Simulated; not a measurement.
# Scatterers in a linear Li chain, part 2 of 6

Wanted: T(E), conductance and thermopower of the chain with each of a few defects.

DFT PBE, plane waves, PAW; relaxation of a chain's period (the session's first sound run).

So far. Step 2 (The relaxed wire): The cell's length comes to 3.011 Å with no moment. That is +26 % against the start, more than a small adjustment.

## Step 3: The perfect wire

This step: DFT PBE, plane waves, PAW; channels and complex bands of a perfect chain.

At the relaxed period the Bloch states of the perfect chain are found at each energy: those that move forward count the open channels, and those that decay describe how a disturbance dies away inside the wire itself. An energy step of 0.035 eV is under the 0.039 eV that the program asks for its thermal average at 300 K.

input.yaml

```yaml
crystal:
  lattice:
    - [7.5, 0.0, 0.0]
    - [0.0, 7.5, 0.0]
    - [0.0, 0.0, 3.0114145675]
  atoms:
    - { symbol: Li, position: [0.5, 0.5, 0.0] }
kpoints:
  mp_grid: { grid: [1, 1, 27] }
scf:
  occupations: { method: fermi_dirac, width: 0.05 }
hamiltonian:
  xc: pbe
output:
  transmission:
    e_range: [-2, 2]
    de: 0.035
    kmesh: [1, 1]
    reduced_basis: true
    leads: [[0, 0]]
```

Started as:

```bash
$ dft run input.yaml --threads 4 --pin off --max-ram 8192MiB --backend cpu --events-out ev --progress --plain --runs-dir out
```

Numbers of over 12 decimals in the logs are rounded to 6 here.

The program printed:

```text
[...]
Crystal: 1 atoms, lattice volume = 169.392 Å³
Basis set: ecut = 420 eV, 3323 PW (Γ)
Bands: 6, of which v1, the nominal top of the filled ones, is band 2 counted from 1 (1 counted from 0)
Symmetry: 16 space group operations
[...]
k-points: 14 of 27
[...]
SCF iter   1: F=—  HF=-203.727097 eV  |F-HF|=—  |Δ(HF+E_count)|=         —  Δρ=7.01e-4  dr2=6.10e-3  ethr=1.77e-3  ⟨swp⟩=4.6  Hψ=687  notcnv=0
[...]
SCF iter   6: F=-203.726421 eV  HF=-203.726421 eV  |F-HF|=7.43e-10  |Δ(HF+E_count)|=   2.67e-8  Δρ=3.14e-7  dr2=1.17e-10  ethr=1.54e-10  ⟨swp⟩=1.4  Hψ=271  notcnv=0
SCF 1 converged in 6 iterations: F = -203.726421 eV  dr2 = 1.17e-10
[...]
transmission: 4 of 24 steps passed
transmission: 8 of 24 steps passed
[...]
transmission: 24 of 24 steps passed
SCF converged after 6 iterations
Free energy (F): -203.726421 eV
[...]
Internal energy: -203.720566 eV  (E = F + TS)
E sigma→0 (E₀):  -203.723494 eV
Entropy (-TS):   -0.005855 eV (-5.855 meV/atom)
Fermi energy:    -2.786402 eV
[...]
--- Band table (eV; the first three rows and the last of 14) ---
[...]
--- Transmission ---
  basis      : 497 plane waves across, 4 finite elements along
  points     : 1, standing for a mesh of 1 x 1
  filling    : by the input's occupations and mesh, since the crystals that have channels conduct as metals do. If one of these is a semiconductor, that mesh has misplaced its level
  energies   : 115 from -2.000000 to 1.990000 eV about the Fermi level, 0.035000 eV apart; the leads are filled to 0.000000 eV, and channels, transmission and decay are at -0.005000 eV
  crystal 0  : Li1, at the sites [0, 0], period 3.0114 Å: whole cells are its period
    offset         : up to 0.0000 Å between an atom of the period and one for which it stands
    filled         : 8.0 meV over the level at which it is neutral
    channels       : 1.000000e0 a spin
    conductance    : 1.3774e14 S/m² at 300 K; may be off by some 0.0 % by where its bands' edges are placed, 0.0 % from the distance to neutral
```

Elapsed: 3.4 s, on 4 threads of Intel Xeon Platinum 8488C (Sapphire Rapids), shared host; peak memory 0.43 GiB; 11 s of CPU time.

This step gave:

* energy at zero smearing: -203.7235 eV
* channels at the energy nearest the Fermi level, one spin: 1
* conductance of the lead as this run defines it: 1.0000 G₀
* band gap: 0 eV

Open channels of the lead, one spin against energy, zero at the Fermi level:

| energy (eV) | open channels of the lead, one spin |
| --- | --- |
| -0.9850 | 0 |
| -0.7400 | 1 |
| -0.4950 | 1 |
| -0.2500 | 1 |
| -0.0050 | 1 |
| 0.2400 | 1 |
| 0.4850 | 1 |
| 0.7650 | 1 |
| 1.0100 | 1 |
| 1.2550 | 1 |
| 1.5000 | 0 |

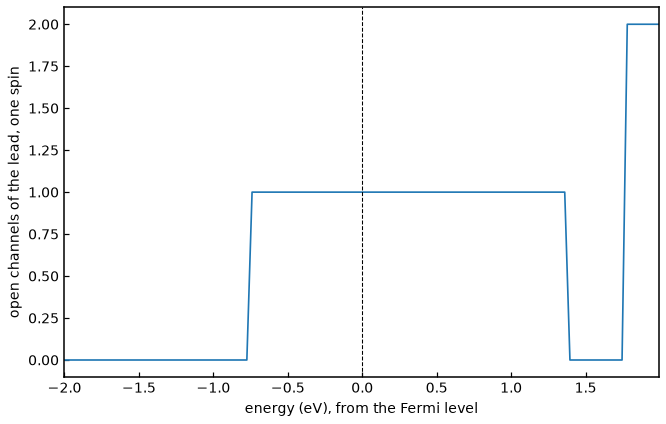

Open channels of the lead, one spin, plotted against energy.

The slowest values at each energy, most degenerate partners merged, listed up to 1.5 1/Å. The Im kz of the slowest decaying states by energy, zero at the Fermi level:

| energy (eV) | decay 1 (Å⁻¹) | decay 2 (Å⁻¹) | decay 3 (Å⁻¹) | decay 4 (Å⁻¹) |
| --- | --- | --- | --- | --- |
| -2.0000 | 0.641 | 1.00 | 1.24 | 1.25 |
| -1.7550 | 0.575 | 0.968 | 1.21 | 1.22 |
| -1.5100 | 0.500 | 0.934 | 1.18 | 1.19 |
| -1.2650 | 0.411 | 0.899 | 1.15 | 1.16 |
| -0.9850 | 0.273 | 0.856 | 1.12 | 1.13 |
| -0.7400 | 0.818 | 1.09 | 1.09 | 1.31 |
| -0.4950 | 0.777 | 1.06 | 1.06 | 1.28 |
| -0.2500 | 0.734 | 1.02 | 1.03 | 1.26 |
| -0.0050 | 0.688 | 0.989 | 1.00 | 1.23 |
| 0.2400 | 0.639 | 0.951 | 0.969 | 1.21 |
| 0.4850 | 0.586 | 0.912 | 0.935 | 1.18 |
| 0.7650 | 0.518 | 0.865 | 0.895 | 1.15 |
| 1.0100 | 0.451 | 0.822 | 0.858 | 1.12 |
| 1.2550 | 0.372 | 0.776 | 0.820 | 1.09 |
| 1.5000 | 0.0995 | 0.270 | 0.726 | 0.780 |
| 1.7450 | 0.0843 | 0.161 | 0.673 | 0.737 |

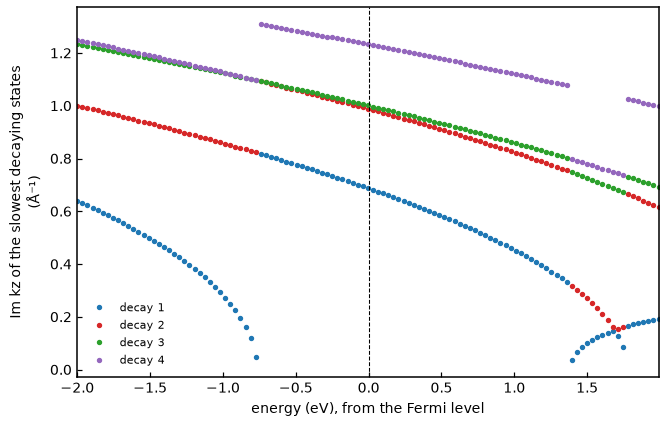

Im kz of the slowest decaying states, plotted against energy.

By hand: the program gives 1.3774 × 10^14 S/m² over the cell's cross-section of 56.25 Å² = 5.625 × 10^-19 m², so one cell conducts 7.748 × 10^-5 S. Divided by G0 = 2e²/h = 7.748 × 10^-5 S this is 1.000 G0, a resistance of 12.9 kΩ.

At the computed energy nearest the Fermi level there are 1 channel a spin, and the thermal average gives 1.000 G₀.

## Step 4: Relaxation of the scattering region, 15 atoms, spin collinear, defect NO placed at the side, top site

This step: DFT PBE, plane waves, PAW; relaxation of a junction in a chain, ends held.

System of this step: linear Li chain, NO placed at the side, top site. The cell holds 15 atoms: 13 Li, 1 N and 1 O. Its edges and angles: a = 7.500 Å, b = 7.500 Å, c = 39.148 Å, α = 90.0°, β = 90.0°, γ = 90.0°. Regions: held atoms, 7 atoms (7 Li); free atoms, 8 atoms (6 Li, 1 N and 1 O). Vacuum lies along a and b. The structure's axis is c.

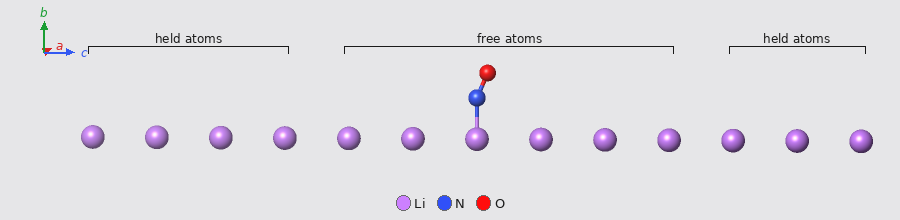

The cell of this step (lithium purple, nitrogen blue, oxygen red).

8 atoms at the defect are free to relax, while 7 stay where the perfect chain has them, so that the ends still repeat as a lead.

input.yaml

```yaml
crystal:
  lattice:
    - [7.5, 0.0, 0.0]
    - [0.0, 7.5, 0.0]
    - [0.0, 0.0, 39.1483893772]
  atoms:
    - { symbol: Li, position: [0.5, 0.5, 0.0] }
    - { symbol: Li, position: [0.5, 0.5, 0.076923077] }
    - { symbol: Li, position: [0.5, 0.5, 0.153846154] }
    - { symbol: Li, position: [0.5, 0.5, 0.230769231] }
    - { symbol: Li, position: [0.5, 0.5, 0.307692308] }
    - { symbol: Li, position: [0.5, 0.5, 0.384615385] }
    - { symbol: Li, position: [0.5, 0.5, 0.461538462] }
    - { symbol: Li, position: [0.5, 0.5, 0.538461538] }
    - { symbol: Li, position: [0.5, 0.5, 0.615384615] }
    - { symbol: Li, position: [0.5, 0.5, 0.692307692] }
    - { symbol: Li, position: [0.5, 0.5, 0.769230769] }
    - { symbol: Li, position: [0.5, 0.5, 0.846153846] }
    - { symbol: Li, position: [0.5, 0.5, 0.923076923] }
    - { symbol: "N", position: [0.5, 0.757373333, 0.461538462], spin: 0.3 }
    - { symbol: O, position: [0.5, 0.913373333, 0.474310379], spin: 0.3 }
magnetization:
  spin_polarized: true
kpoints:
  mp_grid: { grid: [1, 1, 2] }
scf:
  occupations: { method: fermi_dirac, width: 0.05 }
hamiltonian:
  xc: pbe
relax:
  constraints: [{ sites: [0, 1, 2, 3, 10, 11, 12] }]
  f_tol: 0.03
  max_steps: 40
```

The program printed:

```text
[...]
Crystal: 15 atoms, lattice volume = 2202.097 Å³
Basis set: ecut = 420 eV, 43163 PW (Γ), exchange–correlation on 108×108×540 points (8 copies of the dense FFT grid, shifted against one another)
Bands: 41, of which v1, the nominal top of the filled ones, is band 25 counted from 1 (24 counted from 0)
Symmetry: 2 space group operations
[...]
k-points: 2
[...]
Starting moments: Σ|m| = 0.6 μB on 2 of 15 sites
[...]
SCF iter   1: F=—  HF=-3603.011468 eV  |F-HF|=—  |Δ(HF+E_count)|=         —  Δρ=1.70e-2 (↑1.29e-2 ↓1.70e-2)  dr2=6.13e1  dr2_m=1.23e-1  M=0.016 μB ∫|m|=0.090 μB  β_m=0.30  ethr=3.10e-3  ⟨swp⟩=21.2  Hψ=1268  notcnv=0  defer=1
[...]
SCF iter   2: F=—  HF=-3600.164281 eV  |F-HF|=—  |Δ(HF+E_count)|=    2.85e0  Δρ=1.38e-2 (↑1.38e-2 ↓1.09e-2)  dr2=4.24e1  dr2_m=6.43e-2  M=0.014 μB ∫|m|=0.060 μB  β_m=0.30  ethr=3.10e-3  ⟨swp⟩=4.8  Hψ=403  notcnv=0  defer=13
[...]
spin=Collinear: Resta preconditioning applied to the charge; magnetization (m = ρ↑ − ρ↓) channel mixes plain (no charge-response kernel on spin).
SCF iter   3: F=—  HF=-3597.300932 eV  |F-HF|=—  |Δ(HF+E_count)|=    2.86e0  Δρ=5.24e-3 (↑5.24e-3 ↓4.88e-3)  dr2=9.13e0  dr2_m=1.80e-1  M=0.809 μB ∫|m|=0.881 μB  β_m=1.00  ethr=3.10e-3  ⟨swp⟩=4.0  Hψ=372  notcnv=0  defer=10
[...]
SCF iter  24: F=-3597.932721 eV  HF=-3597.932731 eV  |F-HF|=1.00e-5  |Δ(HF+E_count)|=   1.34e-5  Δρ=6.95e-6 (↑5.82e-6 ↓6.95e-6)  dr2=4.48e-6  dr2_m=2.99e-7  M=2.000 μB ∫|m|=8.737 μB  ethr=4.50e-8  ⟨swp⟩=4.0  Hψ=368  notcnv=0
at 1 of the mixer's solves, the last at iteration 14, it left a direction of its history that read negative out of its fit and stepped the other way along it
SCF 1 converged in 24 iterations: F = -3597.932721 eV  dr2 = 4.48e-6
[...]
relax step   1: F+E_penalty+E_count = -3597.93272137 eV  Δ(F+E_penalty+E_count) = +0.000e0 eV  max|allowed force component| = 3.381e0 eV/Å  Δτ_max = 0.0000 Å  (24 SCF iters, dr2 threshold 2.25e-5 eV, accepted)
[...]
Starting moments: Σ|m| = 0.6 μB on 2 of 15 sites; this step starts from the density that it was given
[...]
SCF iter   8: F=-3598.174891 eV  HF=-3598.174886 eV  |F-HF|=4.48e-6  |Δ(HF+E_count)|=   3.29e-5  Δρ=4.80e-6 (↑4.80e-6 ↓3.52e-6)  dr2=2.66e-6  dr2_m=2.04e-7  M=2.000 μB ∫|m|=8.683 μB  ethr=5.22e-8  ⟨swp⟩=2.8  Hψ=422  notcnv=0
SCF 2 converged in 8 iterations: F = -3598.174891 eV  dr2 = 2.66e-6
[...]
relax step   2: F+E_penalty+E_count = -3598.17489072 eV  Δ(F+E_penalty+E_count) = -2.422e-1 eV  max|allowed force component| = 1.949e0 eV/Å  Δτ_max = 0.1700 Å  (8 SCF iters, dr2 threshold 1.00e-4 eV, accepted)
[...]
SCF iter   7: F=-3598.345804 eV  HF=-3598.345788 eV  |F-HF|=1.55e-5  |Δ(HF+E_count)|=   8.75e-5  Δρ=2.04e-5 (↑2.04e-5 ↓1.31e-5)  dr2=4.11e-5  dr2_m=3.14e-6  M=1.999 μB ∫|m|=8.604 μB  ethr=2.00e-7  ⟨swp⟩=3.0  Hψ=508  notcnv=0
SCF 3 converged in 7 iterations: F = -3598.345804 eV  dr2 = 4.11e-5
relax step   3: F+E_penalty+E_count = -3598.34580353 eV  Δ(F+E_penalty+E_count) = -1.709e-1 eV  max|allowed force component| = 6.915e-1 eV/Å  Δτ_max = 0.1940 Å  (7 SCF iters, dr2 threshold 1.00e-4 eV, accepted)
[... from here on, the SCF cycles and remarks between the steps are left out ...]
relax step   4: F+E_penalty+E_count = -3598.46762141 eV  Δ(F+E_penalty+E_count) = -1.218e-1 eV  max|allowed force component| = 1.237e0 eV/Å  Δτ_max = 0.1937 Å  (7 SCF iters, dr2 threshold 6.02e-5 eV, accepted)
relax step   5: F+E_penalty+E_count = -3598.61942733 eV  Δ(F+E_penalty+E_count) = -1.518e-1 eV  max|allowed force component| = 1.178e0 eV/Å  Δτ_max = 0.1914 Å  (7 SCF iters, dr2 threshold 1.00e-4 eV, accepted)
relax step   6: F+E_penalty+E_count = -3598.80860744 eV  Δ(F+E_penalty+E_count) = -1.892e-1 eV  max|allowed force component| = 2.965e-1 eV/Å  Δτ_max = 0.1995 Å  (7 SCF iters, dr2 threshold 1.00e-4 eV, accepted)
relax step   7: F+E_penalty+E_count = -3598.92281063 eV  Δ(F+E_penalty+E_count) = -1.142e-1 eV  max|allowed force component| = 5.302e-1 eV/Å  Δτ_max = 0.1948 Å  (9 SCF iters, dr2 threshold 5.57e-6 eV, accepted)
relax step   8: F+E_penalty+E_count = -3599.06120390 eV  Δ(F+E_penalty+E_count) = -1.384e-1 eV  max|allowed force component| = 3.712e-1 eV/Å  Δτ_max = 0.1942 Å  (8 SCF iters, dr2 threshold 1.78e-5 eV, accepted)
relax step   9: F+E_penalty+E_count = -3599.19345255 eV  Δ(F+E_penalty+E_count) = -1.322e-1 eV  max|allowed force component| = 6.377e-1 eV/Å  Δτ_max = 0.1946 Å  (8 SCF iters, dr2 threshold 6.75e-5 eV, accepted)
relax step  10: F+E_penalty+E_count = -3599.24675063 eV  Δ(F+E_penalty+E_count) = -5.330e-2 eV  max|allowed force component| = 6.304e-1 eV/Å  Δτ_max = 0.1944 Å  (8 SCF iters, dr2 threshold 1.00e-4 eV, accepted)
relax step  11: F+E_penalty+E_count = -3599.28324259 eV  Δ(F+E_penalty+E_count) = -3.649e-2 eV  max|allowed force component| = 1.179e0 eV/Å  Δτ_max = 0.1938 Å  (7 SCF iters, dr2 threshold 1.00e-4 eV, accepted)
relax step  12: F+E_penalty+E_count = -3599.32507281 eV  Δ(F+E_penalty+E_count) = -4.183e-2 eV  max|allowed force component| = 1.160e-1 eV/Å  Δτ_max = 0.1906 Å  (7 SCF iters, dr2 threshold 1.00e-4 eV, accepted)
relax step  13: F+E_penalty+E_count = -3599.35483944 eV  Δ(F+E_penalty+E_count) = -2.977e-2 eV  max|allowed force component| = 1.319e-1 eV/Å  Δτ_max = 0.2000 Å  (11 SCF iters, accepted)
relax step  14: F+E_penalty+E_count = -3599.38327064 eV  Δ(F+E_penalty+E_count) = -2.843e-2 eV  max|allowed force component| = 1.532e-1 eV/Å  Δτ_max = 0.1943 Å  (9 SCF iters, dr2 threshold 1.09e-6 eV, accepted)
relax step  15: F+E_penalty+E_count = -3599.40387435 eV  Δ(F+E_penalty+E_count) = -2.060e-2 eV  max|allowed force component| = 2.225e-1 eV/Å  Δτ_max = 0.1974 Å  (7 SCF iters, dr2 threshold 2.35e-5 eV, accepted)
relax step  16: F+E_penalty+E_count = -3599.43012567 eV  Δ(F+E_penalty+E_count) = -2.625e-2 eV  max|allowed force component| = 2.563e-1 eV/Å  Δτ_max = 0.1996 Å  (7 SCF iters, dr2 threshold 4.95e-5 eV, accepted)
relax step  17: F+E_penalty+E_count = -3599.45100855 eV  Δ(F+E_penalty+E_count) = -2.088e-2 eV  max|allowed force component| = 2.932e-1 eV/Å  Δτ_max = 0.1950 Å  (7 SCF iters, dr2 threshold 6.57e-5 eV, accepted)
relax step  18: F+E_penalty+E_count = -3599.47363053 eV  Δ(F+E_penalty+E_count) = -2.262e-2 eV  max|allowed force component| = 4.165e-1 eV/Å  Δτ_max = 0.1989 Å  (7 SCF iters, dr2 threshold 8.60e-5 eV, accepted)
relax step  19: F+E_penalty+E_count = -3599.49835138 eV  Δ(F+E_penalty+E_count) = -2.472e-2 eV  max|allowed force component| = 6.410e-1 eV/Å  Δτ_max = 0.1950 Å  (7 SCF iters, dr2 threshold 1.00e-4 eV, accepted)
relax step  20: F+E_penalty+E_count = -3599.52441642 eV  Δ(F+E_penalty+E_count) = -2.607e-2 eV  max|allowed force component| = 1.019e0 eV/Å  Δτ_max = 0.1952 Å  (7 SCF iters, dr2 threshold 1.00e-4 eV, accepted)
relax step  21: F+E_penalty+E_count = -3599.54882394 eV  Δ(F+E_penalty+E_count) = -2.441e-2 eV  max|allowed force component| = 1.709e0 eV/Å  Δτ_max = 0.1947 Å  (7 SCF iters, dr2 threshold 1.00e-4 eV, accepted)
relax step  22: F+E_penalty+E_count = -3599.57028234 eV  Δ(F+E_penalty+E_count) = -2.146e-2 eV  max|allowed force component| = 1.734e0 eV/Å  Δτ_max = 0.1918 Å  (7 SCF iters, dr2 threshold 1.00e-4 eV, accepted)
relax step  23: F+E_penalty+E_count = -3599.54696451 eV  Δ(F+E_penalty+E_count) = +2.332e-2 eV  max|allowed force component| = 4.395e0 eV/Å  Δτ_max = 0.2000 Å  (8 SCF iters, dr2 threshold 1.00e-4 eV, rejected (line search))
relax step  24: F+E_penalty+E_count = -3599.64985861 eV  Δ(F+E_penalty+E_count) = -7.958e-2 eV  max|allowed force component| = 4.109e-1 eV/Å  Δτ_max = 0.0973 Å  (9 SCF iters, accepted)
relax step  25: F+E_penalty+E_count = -3599.67312199 eV  Δ(F+E_penalty+E_count) = -2.326e-2 eV  max|allowed force component| = 1.437e-1 eV/Å  Δτ_max = 0.0964 Å  (7 SCF iters, dr2 threshold 1.06e-5 eV, accepted)
relax step  26: F+E_penalty+E_count = -3599.69273828 eV  Δ(F+E_penalty+E_count) = -1.962e-2 eV  max|allowed force component| = 1.935e-1 eV/Å  Δτ_max = 0.1438 Å  (8 SCF iters, dr2 threshold 1.29e-6 eV, accepted)
relax step  27: F+E_penalty+E_count = -3599.70489030 eV  Δ(F+E_penalty+E_count) = -1.215e-2 eV  max|allowed force component| = 5.906e-1 eV/Å  Δτ_max = 0.1953 Å  (7 SCF iters, dr2 threshold 4.58e-6 eV, accepted)
relax step  28: F+E_penalty+E_count = -3599.71828041 eV  Δ(F+E_penalty+E_count) = -1.339e-2 eV  max|allowed force component| = 2.475e-1 eV/Å  Δτ_max = 0.1952 Å  (6 SCF iters, dr2 threshold 1.00e-4 eV, accepted)
relax step  29: F+E_penalty+E_count = -3599.72901108 eV  Δ(F+E_penalty+E_count) = -1.073e-2 eV  max|allowed force component| = 5.139e-2 eV/Å  Δτ_max = 0.1944 Å  (7 SCF iters, dr2 threshold 1.08e-5 eV, accepted)
relax step  30: F+E_penalty+E_count = -3599.73749861 eV  Δ(F+E_penalty+E_count) = -8.488e-3 eV  max|allowed force component| = 7.831e-2 eV/Å  Δτ_max = 0.1950 Å  (9 SCF iters, accepted)
relax step  31: F+E_penalty+E_count = -3599.74490566 eV  Δ(F+E_penalty+E_count) = -7.407e-3 eV  max|allowed force component| = 2.405e-2 eV/Å  Δτ_max = 0.1938 Å  (9 SCF iters, accepted)
relax step  32: F+E_penalty+E_count = -3599.74710124 eV  Δ(F+E_penalty+E_count) = -2.196e-3 eV  max|allowed force component| = 1.461e-2 eV/Å  Δτ_max = 0.1800 Å  (10 SCF iters, accepted)
relax step  33: F+E_penalty+E_count = -3599.74783833 eV  Δ(F+E_penalty+E_count) = -7.371e-4 eV  max|allowed force component| = 1.340e-2 eV/Å  Δτ_max = 0.0638 Å  (8 SCF iters, accepted)
SCF iter   1: F=—  HF=-3599.744671 eV  |F-HF|=—  |Δ(HF+E_count)|=         —  Δρ=5.49e-4 (↑5.49e-4 ↓3.80e-4)  dr2=4.01e-3  dr2_m=3.21e-3  M=1.999 μB ∫|m|=7.899 μB  β_m=0.30  ethr=5.64e-5  ⟨swp⟩=3.0  Hψ=361  notcnv=0  defer=7
[...]
SCF iter   8: F=-3599.748215 eV  HF=-3599.748214 eV  |F-HF|=3.68e-8  |Δ(HF+E_count)|=   3.22e-7  Δρ=4.77e-7 (↑4.77e-7 ↓3.64e-7)  dr2=1.47e-8  dr2_m=2.44e-9  M=1.999 μB ∫|m|=7.901 μB  ethr=1.94e-10  ⟨swp⟩=3.0  Hψ=453  notcnv=0
SCF 34 converged in 8 iterations: F = -3599.748215 eV  dr2 = 1.47e-8
relax step  34: F+E_penalty+E_count = -3599.74821453 eV  Δ(F+E_penalty+E_count) = -3.762e-4 eV  max|allowed force component| = 1.181e-2 eV/Å  Δτ_max = 0.0389 Å  (8 SCF iters, accepted)
NSCF: frozen V_eff on 2 k-points
the band table was solved once a step of the walk had ended and its energy, with any forces and stress, was formed, with the checks that follow a solve (1079 applications of the Hamiltonian). They found nothing against the state; the energy, forces and stress were not computed again (output.eigenvalues in the input reference)
SCF converged after 8 iterations
Magnetization: 1.9992 μB (25.9996 up, 24.0004 down)
Absolute magnetization: 7.9211 μB (∫|ρ↑−ρ↓|, with the PAW one-centre terms)
[...]
Per-site moments (μB) at R_I (Å): [(-0.00158841, 1.242209), (0.0024407, 1.242209), (0.00657883, 1.242209), (-0.015468, 1.242209), (0.021993, 1.144347), (0.022164, 1.144347), (0.019559, 0.763571), (-0.012379, 0.730264), (-0.022138, 1.364983), (-0.00776004, 1.364983), (0.018571, 1.242209), (-0.00227526, 1.242209), (0.00239377, 1.242209), (0.508840, 0.510863), (0.311101, 0.510863)]
Free energy (F): -3599.748215 eV
[...]
Internal energy: -3599.747759 eV  (E = F + TS)
E sigma→0 (E₀):  -3599.747987 eV
Entropy (-TS):   -0.000455 eV (-0.030 meV/atom)
Fermi energy:    -2.375706 eV
[...]
--- Forces (eV/Å), atoms counted from 1 ---
  atom   1  Li     0.00000000     0.00001724    -0.00011888
  atom   2  Li     0.00000000    -0.00032551    -0.00172331
  atom   3  Li     0.00000000     0.00274755     0.00017079
  atom   4  Li     0.00000000     0.00362936     0.16789538
  atom   5  Li     0.00000000    -0.00032580    -0.00023015
  atom   6  Li     0.00000000    -0.00209040    -0.00031501
  atom   7  Li     0.00000000    -0.00742820     0.00174264
  atom   8  Li     0.00000000    -0.00395059    -0.00356455
  atom   9  Li     0.00000000    -0.00091287     0.00049014
  atom  10  Li     0.00000000    -0.00051223     0.00072655
  atom  11  Li     0.00000000     0.00383117    -0.16226159
  atom  12  Li     0.00000000     0.00096224    -0.00619239
  atom  13  Li     0.00000000    -0.00015448     0.00141936
  atom  14  N      0.00000000     0.00330767    -0.00989893
  atom  15  O      0.00000000     0.00131099     0.01180932
  max |Σ_I F_I| component: 1.06e-4 eV/Å
--- Band table (eV) ---
  k-point 0 ↑: bands = [... 21 lower, -3.2921, -3.1972, -3.0885, -2.9992, -2.7581, -1.9116, -1.7642, -1.5480, ... 12 higher]
  k-point 1 ↑: bands = [... 21 lower, -3.2922, -3.1970, -3.0890, -2.9987, -2.7583, -1.9079, -1.7738, -1.5348, ... 12 higher]
  k-point 0 ↓: bands = [... 21 lower, -3.1107, -2.9946, -2.9304, -1.9830, -1.8368, -1.7280, -1.7072, -1.5713, ... 12 higher]
  k-point 1 ↓: bands = [... 21 lower, -3.1120, -2.9927, -2.9315, -1.9807, -1.8418, -1.7280, -1.7072, -1.5645, ... 12 higher]
--- Relaxed structure (34 steps of the walk, 33 accepted, 0 SCFs on fresh bases) ---
  F+E_penalty+E_count = -3599.74821453 eV   max|allowed force component| = 1.181e-2 eV/Å
  atoms:
    - { symbol: Li, position: [0.5, 0.5, 0.0] }
    - { symbol: Li, position: [0.5, 0.5, 0.076923077] }
    - { symbol: Li, position: [0.5, 0.5, 0.153846154] }
    - { symbol: Li, position: [0.5, 0.5, 0.230769231] }
    - { symbol: Li, position: [0.5, 0.338580, 0.313978] }
    - { symbol: Li, position: [0.5, 0.707447, 0.308711] }
    - { symbol: Li, position: [0.5, 0.544832, 0.390665] }
    - { symbol: Li, position: [0.5, 0.544954, 0.514804] }
    - { symbol: Li, position: [0.5, 0.536610, 0.599939] }
    - { symbol: Li, position: [0.5, 0.519654, 0.684402] }
    - { symbol: Li, position: [0.5, 0.5, 0.769231] }
    - { symbol: Li, position: [0.5, 0.5, 0.846154] }
    - { symbol: Li, position: [0.5, 0.5, 0.923077] }
    - { symbol: N, position: [0.5, 0.545569, 0.437949] }
    - { symbol: O, position: [0.5, 0.545541, 0.469583] }
```

The job ended after 3.4 min (4 threads; peak memory 2.7 GiB).

[end of part 2 of 6]

[Logs are printed without paths, hosts, clocks, repeated set-up lines and the standing remarks that a program may print on its own settings, such as how far it seeks lower states.]

[Hosts, paths, dates, database ids (printed as entryN), source tags and the programs' standing remarks are cut or masked in the printed files.]
